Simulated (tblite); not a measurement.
Geometry relaxation, with input and output: C₂H₄CuF₂O (charge +1) (part 1 of 3)

System: C₂H₄CuF₂O, charge +1.
Method: GFN2-xTB geometry optimisation, gas phase (tblite 0.8.0).

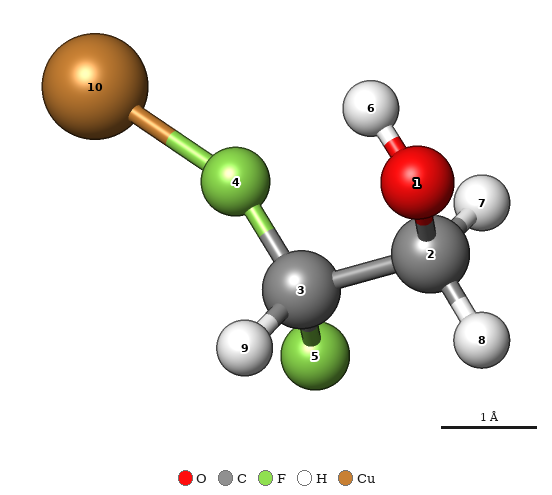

**Figure 1.** The structure as given in the input (ball-and-stick view, seen at a tilt; atoms are numbered from 1 in the order of the input). Sticks mark near contacts.

## Input
```
{"job": {"kind": "relax", "xc": "GFN2-xTB", "basis": "xTB"}, "charge": 1, "multiplicity": 1}
O      1.339300    -0.922000     0.028800
C      0.055200    -0.542500    -0.463800
C     -0.540900     0.510500     0.428900
F      0.254200     1.621600     0.401900
F     -1.755700     0.882500    -0.068100
H      1.868400    -0.130200     0.005000
H      0.080000    -0.158100    -1.490100
H     -0.568300    -1.432900    -0.420400
H     -0.680900     0.193100     1.473400
Cu     0.647300     3.523200     0.737800
```

The first line tells a small driver script what to run in tblite; the rest is the geometry in Å.

Machine: 1 CPU thread, shared host.

Launched with:
```bash
OMP_NUM_THREADS=1 python <driver script> task.json out
```

## What the program printed
```
step      E/eV     max force
  0    -632.89946    2.402
  1    -633.01882    0.966
  2    -633.05173    0.361
  3    -633.06600    0.302
  4    -633.07661    0.300
  5    -633.08457    0.355
  6    -633.09268    0.265
  7    -633.09833    0.192
  8    -633.10099    0.150
  9    -633.10326    0.155
 10    -633.10585    0.127
 11    -633.10804    0.172
 12    -633.11069    0.191
 13    -633.11421    0.178
 14    -633.11872    0.274
 15    -633.12403    0.301
 16    -633.12951    0.210
 17    -633.13331    0.161
 18    -633.13584    0.133
 19    -633.13813    0.151
 20    -633.13908    0.319
 21    -633.14188    0.196
 22    -633.14444    0.180
 23    -633.14984    0.182
 24    -633.15289    0.177
 25    -633.15637    0.137
 26    -633.15666    0.455
 27    -633.15935    0.095
 28    -633.16053    0.091
 29    -633.16551    0.166
 30    -633.16668    0.129
 31    -633.16970    0.125
 32    -633.17174    0.160
 33    -633.17182    0.632
 34    -633.18187    0.250
 35    -633.20582    0.399
 36    -633.18146    0.275
 37    -633.16111    0.575
 38    -633.18321    0.226
 39    -633.21124    0.412
 40    -633.16936    0.579
 41    -633.15581    0.693
 42    -633.18118    0.284
 43    -633.21234    0.529
 44    -633.17352    0.550
 45    -633.14560    0.893
 46    -633.18137    0.356
 47    -633.21954    0.474
 48    -633.18226    0.349
 49    -633.15237    0.749
 50    -633.18127    0.418
 51    -633.21746    0.607
 52    -633.17850    0.514
 53    -633.14790    0.830
 54    -633.18117    0.461
 55    -633.22067    0.577
 56    -633.18227    0.442
 57    -633.15142    0.759
 58    -633.18183    0.472
 59    -633.22023    0.619
 60    -633.18132    0.497
 61    -633.15070    0.768
 62    -633.18210    0.487
 63    -633.22139    0.610
 64    -633.18261    0.480
 65    -633.15213    0.735
 66    -633.18263    0.488
 67    -633.22164    0.615
 68    -633.18277    0.491
 69    -633.15263    0.722
 70    -633.18302    0.489
 71    -633.22213    0.608
 72    -633.18332    0.487
 73    -633.15345    0.701
 74    -633.18343    0.487
 75    -633.22243    0.602
 76    -633.18368    0.484
 77    -633.15411    0.684
 78    -633.18380    0.483
 79    -633.22272    0.593
 80    -633.18406    0.479
 81    -633.15478    0.668
 82    -633.18415    0.477
 83    -633.22295    0.583
 84    -633.18440    0.473
 85    -633.15540    0.651
 86    -633.18447    0.471
 87    -633.22313    0.572
 88    -633.18474    0.466
 89    -633.15602    0.636
 90    -633.18477    0.464
 91    -633.22322    0.560
 92    -633.18508    0.459
 93    -633.15668    0.623
 94    -633.11331    1.025
 95    -633.16700    0.379
 96    -633.19481    0.335
 97    -633.23662    0.744
 98    -633.19507    0.412
 99    -633.17149    0.145
100    -633.14100    0.777
101    -633.17311    0.104
102    -633.18682    0.221
103    -633.21994    0.519
104    -633.18652    0.176
105    -633.15374    0.530
106    -633.18690    0.291
107    -633.19070    0.890
108    -633.18364    0.559
109    -633.17556    0.097
110    -633.19141    0.698
111    -633.17569    0.098
112    -633.14235    0.996
113    -633.17585    0.092
114    -633.18007    0.326
115    -633.20218    0.691
116    -633.18019    0.325
117    -633.17200    0.148
118    -633.18737    0.518
119    -633.22213    0.503
120    -633.18730    0.527
121    -633.17829    0.165
122    -633.14836    0.957
123    -633.17859    0.150
124    -633.18291    0.370
125    -633.16445    0.456
126    -633.18310    0.363
127    -633.20061    0.751
128    -633.18099    0.245
129    -633.16556    0.441
130    -633.18398    0.364
131    -633.20356    0.786
132    -633.18265    0.291
133    -633.17001    0.314
134    -633.18663    0.442
135    -633.21310    0.854
136    -633.18678    0.448
137    -633.17776    0.071
138    -633.19362    0.638
139    -633.17780    0.068
140    -633.14399    0.940
141    -633.17791    0.072
142    -633.18433    0.284
143    -633.20571    0.830
144    -633.18445    0.305
145    -633.16919    0.321
146    -633.18720    0.406
147    -633.21182    0.911
148    -633.18731    0.415
149    -633.17530    0.134
150    -633.19169    0.553
151    -633.22187    0.988
152    -633.19181    0.556
153    -633.18002    0.072
154    -633.14799    0.820
155    -633.18014    0.072
156    -633.18786    0.340
157    -633.21182    0.881
158    -633.18793    0.357
159    -633.17208    0.269
160    -633.19038    0.423
161    -633.21700    0.960
162    -633.19042    0.452
163    -633.17545    0.193
164    -633.19312    0.455
165    -633.22268    1.002
166    -633.19309    0.556
167    -633.17758    0.202
168    -633.19532    0.484
169    -633.22710    0.990
170    -633.19551    0.535
171    -633.17855    0.074
172    -633.19645    0.548
173    -633.17851    0.076
174    -633.14020    0.721
175    -633.17855    0.059
176    -633.18742    0.247
177    -633.20922    0.702
178    -633.18742    0.249
179    -633.16422    0.327
180    -633.18732    0.228
181    -633.19883    0.504
182    -633.18177    0.159
183    -633.14573    0.421
184    -633.18175    0.142
185    -633.18821    0.229
186    -633.20353    0.503
187    -633.18817    0.237
188    -633.16292    0.274
189    -633.18785    0.214
190    -633.19014    0.295
191    -633.18893    0.487
192    -633.18970    0.327
193    -633.18941    0.309
194    -633.19015    0.327
195    -633.19100    0.361
196    -633.19734    0.591
197    -633.18228    0.761
198    -633.20047    0.570
199    -633.20235    0.566
200    -633.20649    0.593
201    -633.20674    0.598
202    -633.20687    0.617
203    -633.21274    0.661
204    -633.22888    0.785
205    -633.24347    0.963
206    -633.25912    1.046
207    -633.27229    1.093
208    -633.28406    1.071
209    -633.29386    1.064
210    -633.29519    1.104
211    -633.30346    0.827
212    -633.30722    0.841
213    -633.31451    0.636
214    -633.32326    0.345
215    -633.32872    0.265
216    -633.33432    0.312
217    -633.33685    0.340
218    -633.33881    0.334
219    -633.34002    0.283
220    -633.34107    0.316
221    -633.34210    0.220
222    -633.34304    0.220
223    -633.34375    0.210
224    -633.34415    0.199
225    -633.31791    0.565
226    -633.34501    0.118
227    -633.34529    0.117
228    -633.34661    0.078
229    -633.34752    0.085
230    -633.34967    0.127
231    -633.35142    0.128
232    -633.35280    0.107
233    -633.35367    0.096
234    -633.35466    0.122
235    -633.35537    0.120
236    -633.35570    0.052
237    -633.35602    0.048
238    -633.35636    0.051
239    -633.35759    0.090
240    -633.35866    0.196
241    -633.35799    0.304
242    -633.36079    0.105
243    -633.36176    0.248
244    -633.36368    0.143
245    -633.36796    0.191
246    -633.37264    0.281
247    -633.37265    0.303
248    -633.37480    0.170
249    -633.37541    0.092
250    -633.37566    0.060
251    -633.37575    0.057
252    -633.37578    0.052
253    -633.37580    0.049
254    -633.37581    0.049
255    -633.37583    0.049
256    -633.37586    0.052
257    -633.37589    0.056
258    -633.37594    0.061
259    -633.37602    0.065
260    -633.37612    0.065
261    -633.37620    0.057
262    -633.37623    0.052
263    -633.37623    0.049
264    -633.37624    0.046
265    -633.37625    0.045
266    -633.37626    0.044
267    -633.37628    0.042
268    -633.37630    0.038
269    -633.37628    0.053
270    -633.37640    0.039
271    -633.37646    0.030
272    -633.37659    0.016
273    -633.37662    0.008
```

## Trajectory as extended XYZ (Å, eV, eV/Å), 47 of the 274 frames kept, from step=0 to step=273
```
10
Properties=species:S:1:pos:R:3:forces:R:3 step=0 energy=-632.89946
O     1.3393   -0.9220    0.0288   -1.2650   0.2150  -0.4330
C     0.0552   -0.5425   -0.4638    0.9900  -0.8490   0.1410
C    -0.5409    0.5105    0.4289   -2.0220  -1.2940  -0.0680
F     0.2542    1.6216    0.4019    0.7040   1.2330   0.0520
F    -1.7557    0.8825   -0.0681    0.6980   0.2430   0.3930
H     1.8684   -0.1302    0.0050    0.7080   0.1530  -0.0060
H     0.0800   -0.1581   -1.4901    0.1400  -0.0900  -0.0470
H    -0.5683   -1.4329   -0.4204   -0.0580  -0.1480  -0.0890
H    -0.6809    0.1931    1.4734    0.0980   0.1260   0.0140
Cu    0.6473    3.5232    0.7378    0.0070   0.4110   0.0430
10
Properties=species:S:1:pos:R:3:forces:R:3 step=6 energy=-633.09268
O     1.3129   -0.9073    0.0292   -0.0920  -0.0280   0.0660
C     0.0563   -0.5739   -0.4721    0.1080   0.0090   0.0370
C    -0.6149    0.4593    0.4226    0.1220   0.2350   0.0110
F     0.2687    1.6605    0.4201   -0.0790  -0.1030   0.0480
F    -1.7546    0.9330   -0.0420    0.0370  -0.0210   0.0860
H     1.9274   -0.1607   -0.0095   -0.0920  -0.1430  -0.1220
H     0.0969   -0.1821   -1.4989   -0.0200  -0.0590   0.0300
H    -0.5600   -1.4834   -0.4506    0.1380   0.0810  -0.0430
H    -0.6792    0.2007    1.4897   -0.0610  -0.0340  -0.1020
Cu    0.6451    3.5992    0.7449   -0.0610   0.0620  -0.0110
10
Properties=species:S:1:pos:R:3:forces:R:3 step=12 energy=-633.11069
O     1.2964   -0.9231    0.0627    0.0490   0.0560  -0.0170
C     0.0639   -0.5670   -0.4684   -0.0400  -0.0300  -0.0010
C    -0.6060    0.4751    0.4229    0.0180   0.0980   0.0430
F     0.2661    1.6685    0.4437   -0.0140  -0.0570   0.0350
F    -1.7522    0.9550   -0.0211   -0.0130   0.0080  -0.0930
H     1.9385   -0.2154   -0.0623    0.1170  -0.0560  -0.0340
H     0.1095   -0.1973   -1.4996    0.0920   0.0680  -0.0140
H    -0.5378   -1.4775   -0.4620   -0.1830  -0.0340   0.0440
H    -0.6940    0.1856    1.4765    0.0540  -0.0250   0.0550
Cu    0.6142    3.6412    0.7410   -0.0790  -0.0280  -0.0190
10
Properties=species:S:1:pos:R:3:forces:R:3 step=18 energy=-633.13584
O     1.2857   -0.9298    0.1105    0.0610  -0.0750  -0.0130
C     0.0717   -0.5516   -0.4556    0.0260   0.0360   0.0200
C    -0.5884    0.5029    0.4345   -0.0540  -0.1210  -0.0150
F     0.2700    1.6752    0.5073    0.0740   0.0390   0.0110
F    -1.7283    0.9916   -0.0326    0.0200   0.0250   0.0080
H     2.0060   -0.3624   -0.1901   -0.0130  -0.0640   0.0190
H     0.1774   -0.1847   -1.4817   -0.0850   0.0170  -0.0060
H    -0.5910   -1.4269   -0.4441    0.0700   0.0430  -0.0630
H    -0.6958    0.1530    1.4692   -0.0270   0.1200   0.0510
Cu    0.4914    3.6780    0.7158   -0.0710  -0.0180  -0.0110
10
Properties=species:S:1:pos:R:3:forces:R:3 step=24 energy=-633.15289
O     1.2926   -0.9610    0.1295   -0.0190   0.0920  -0.1500
C     0.0935   -0.5344   -0.4413   -0.0890   0.0100   0.0000
C    -0.5706    0.5196    0.4559    0.0820  -0.0550   0.0020
F     0.3018    1.6844    0.5654   -0.0340  -0.0420  -0.0430
F    -1.6926    1.0277   -0.0425    0.1330   0.0100   0.0380
H     2.0556   -0.5339   -0.2836   -0.1230  -0.0760   0.0940
H     0.1972   -0.1546   -1.4662    0.0290   0.0410   0.1400
H    -0.6031   -1.3838   -0.4647    0.0620  -0.0140   0.0110
H    -0.7163    0.1833    1.4934    0.0150   0.0310  -0.0820
Cu    0.3407    3.6979    0.6872   -0.0550   0.0050  -0.0090
10
Properties=species:S:1:pos:R:3:forces:R:3 step=30 energy=-633.16668
O     1.2873   -1.0000    0.1323    0.0830   0.0540  -0.0090
C     0.1043   -0.5201   -0.4262    0.0430  -0.0130  -0.0180
C    -0.5279    0.5367    0.4792   -0.0290   0.0450   0.0170
F     0.3467    1.6865    0.6053    0.0580  -0.0570   0.0120
F    -1.6227    1.0797   -0.0490   -0.0560   0.0390   0.0080
H     2.0645   -0.7126   -0.3635   -0.0970  -0.0250   0.0810
H     0.2324   -0.0865   -1.4223   -0.0020  -0.0660  -0.0450
H    -0.6126   -1.3518   -0.4766   -0.0220   0.0700  -0.0620
H    -0.7229    0.2027    1.5051    0.0680  -0.0130   0.0340
Cu    0.1494    3.7106    0.6489   -0.0470  -0.0350  -0.0180
10
Properties=species:S:1:pos:R:3:forces:R:3 step=36 energy=-633.18146
O     1.2894   -1.0438    0.1466   -0.2200   0.1570   0.0510
C     0.1333   -0.4957   -0.4093   -0.1620   0.0760  -0.0610
C    -0.4741    0.5673    0.5096    0.1920  -0.0640  -0.0080
F     0.4345    1.6664    0.6579   -0.1030   0.1600   0.0430
F    -1.5411    1.1617   -0.0505    0.1260   0.0590   0.2110
H     2.0412   -0.9337   -0.4418    0.0800  -0.0290   0.0030
H     0.2847   -0.0185   -1.3814    0.1080  -0.0930  -0.0920
H    -0.6424   -1.2667   -0.5110    0.0250  -0.0860  -0.0480
H    -0.6951    0.2189    1.5276   -0.0220   0.0440  -0.0580
Cu   -0.1318    3.6893    0.5855   -0.0240  -0.2240  -0.0410
10
Properties=species:S:1:pos:R:3:forces:R:3 step=42 energy=-633.18118
O     1.2882   -1.0440    0.1478    0.0460   0.1920  -0.1440
C     0.1318   -0.4958   -0.4090   -0.1050   0.0640  -0.0640
C    -0.4731    0.5672    0.5102    0.1670  -0.0410   0.0020
F     0.4330    1.6696    0.6600   -0.1030   0.1270   0.0410
F    -1.5389    1.1624   -0.0499    0.0900   0.0670   0.1890
H     2.0453   -0.9412   -0.4476   -0.1880  -0.0620   0.2030
H     0.2862   -0.0169   -1.3802    0.0910  -0.1080  -0.0870
H    -0.6412   -1.2706   -0.5108    0.0240  -0.0440  -0.0510
H    -0.6986    0.2189    1.5270   -0.0020   0.0430  -0.0480
Cu   -0.1340    3.6957    0.5859   -0.0210  -0.2390  -0.0400
10
Properties=species:S:1:pos:R:3:forces:R:3 step=47 energy=-633.21954
O     1.2780   -1.0657    0.1558    0.1500   0.2010  -0.2960
C     0.1433   -0.4759   -0.4072   -0.0970   0.0660  -0.0730
C    -0.4288    0.5887    0.5287    0.2210  -0.0230   0.0090
F     0.4913    1.6633    0.6921   -0.1360   0.1040   0.0530
F    -1.4791    1.2324   -0.0288    0.0800   0.1450   0.2220
H     2.0156   -1.0713   -0.4794   -0.3270  -0.0550   0.3390
H     0.3281    0.0213   -1.3643    0.0940  -0.1130  -0.0830
H    -0.6573   -1.2198   -0.5383    0.0540  -0.0300  -0.0400
H    -0.6716    0.2281    1.5378   -0.0080   0.0520  -0.0650
Cu   -0.3209    3.6443    0.5370   -0.0300  -0.3470  -0.0650
10
Properties=species:S:1:pos:R:3:forces:R:3 step=53 energy=-633.14790
O     1.2977   -1.0161    0.1468    0.4200   0.2940  -0.4710
C     0.1190   -0.5153   -0.4113   -0.0400   0.0250  -0.0600
C    -0.5175    0.5448    0.4915    0.2430  -0.0120   0.0310
F     0.3743    1.6807    0.6308   -0.1860   0.0960  -0.0030
F    -1.5982    1.0916   -0.0678    0.0440   0.0730   0.1330
H     2.0751   -0.8228   -0.4220   -0.6410  -0.1700   0.4990
H     0.2498   -0.0611   -1.3987    0.0740  -0.1010  -0.0360
H    -0.6263   -1.3224   -0.4876    0.0770   0.0170  -0.0260
H    -0.7243    0.2059    1.5155    0.0140   0.0560  -0.0430
Cu    0.0490    3.7601    0.6360   -0.0050  -0.2780  -0.0240
10
Properties=species:S:1:pos:R:3:forces:R:3 step=59 energy=-633.22023
O     1.2763   -1.0648    0.1567    0.2310   0.2090  -0.3920
C     0.1408   -0.4762   -0.4089   -0.0650   0.0520  -0.0820
C    -0.4309    0.5885    0.5281    0.2700  -0.0060   0.0230
F     0.4938    1.6625    0.6949   -0.1730   0.0670   0.0370
F    -1.4796    1.2377   -0.0239    0.0750   0.1440   0.2030
H     2.0192   -1.0677   -0.4778   -0.4440  -0.0510   0.4280
H     0.3291    0.0182   -1.3676    0.0750  -0.1110  -0.0560
H    -0.6580   -1.2231   -0.5407    0.0680  -0.0010  -0.0310
H    -0.6718    0.2261    1.5371   -0.0080   0.0520  -0.0690
Cu   -0.3203    3.6440    0.5354   -0.0290  -0.3540  -0.0630
```

Timing: the GFN2-xTB geometry optimisation behind this (10 atoms in its input) needed 1.4 s (wall time) on one thread of Arm Neoverse V1. The machine was shared with other jobs, which can slow a run.
